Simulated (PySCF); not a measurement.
# C4H4N2 (Pyrazine): the cost of one run

The runs use PySCF 2.14.0, with density-fitted response routines of our own; the level of theory stands in each step. All values are computed, except where a source is named. Atoms count from 0, in the outputs and in this text.

**1. The starting structure**

10 atoms, charge 0, multiplicity 1; geometry from: MMFF94s. The atoms were then displaced at random by about 0.03 Å, so the start is not that level's minimum.

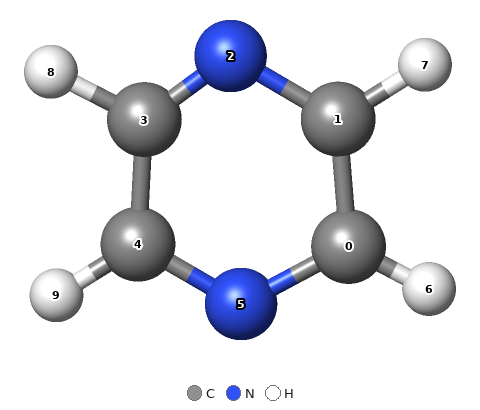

The starting geometry (carbon grey, nitrogen blue, hydrogen white), atoms numbered; sticks join atoms by distance.

**2. Optimising the geometry at PBE0-D3(BJ)/def2-SVP**

The job: settings as JSON, then the geometry in Å.

```
{"job": {"xc": "PBE0", "basis": "def2-SVP", "d3": "d3bj", "grid": 1, "shake": 0.03, "kind": "geom"}, "charge": 0, "multiplicity": 1}
C      1.170400    -0.819650     0.049430
C      1.154580     0.627150     0.014430
N      0.003310     1.409330    -0.042320
C     -1.009490     0.749750    -0.047460
C     -1.180050    -0.660770    -0.052550
N     -0.075630    -1.401830     0.009210
H      2.034970    -1.356500     0.067520
H      2.166140     1.181880     0.022570
H     -2.011720     1.366720    -0.008750
H     -2.127860    -1.172830    -0.007650
```

Command:

```console
$ OMP_NUM_THREADS=1 python probes_run.py task.json out
```

This one command runs all jobs of the session in turn.

Q: Estimate the wall time and peak memory of this first job on 1 thread of Arm Neoverse V2, shared host.

About 27 s, with a peak of 0.42 GiB.
